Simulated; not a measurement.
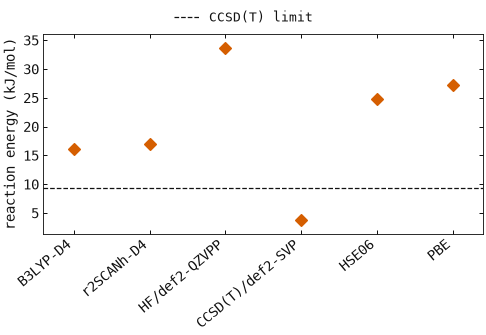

Electronic reaction energy of SiBrCl (Cl[Si]Br) [singlet] + Si₂NH₇ ([SiH3]N[SiH3]) → Si₃NH₆Br ([SiH3]N([SiH3])[Si]Br) [singlet] + HCl (Cl) (SMILES in brackets) at several levels (functionals in def2-TZVPP unless a basis is named), isolated molecules at PBE0-D4 triple-zeta geometries, minima by their frequencies, no zero-point or thermal terms. The line is frozen-core CCSD(T) at the basis limit (MP2 extrapolated from triple and quadruple zeta, plus CCSD(T) less MP2 in a smaller set). No dispersion term is added to HSE06 and PBE. The distance of CCSD(T)/def2-SVP to the limit includes basis error.

What do zero-point energy and temperature add?

Answer. Zero-point change −7.7 kJ/mol; at 298.15 K and 1 bar the CCSD(T) limit plus thermal terms gives an enthalpy of reaction of 3.2 and a free energy of 19.9 kJ/mol (harmonic PBE0-D4 modes, ideal gas).

Give the values.

Answer.
```csv
level,kJ/mol,less CCSD(T) limit
B3LYP-D4,16.0,6.8
r2SCANh-D4,17.1,7.8
HF/def2-QZVPP,33.6,24.4
CCSD(T)/def2-SVP,3.8,−5.5
HSE06,24.8,15.6
PBE,27.2,17.9
CCSD(T) limit,9.3,0.0
```

Caveats: no scalar relativity up to krypton; outer-core shells are correlated without core-valence functions, which makes the correlated values less sure; one conformer of each flexible molecule.
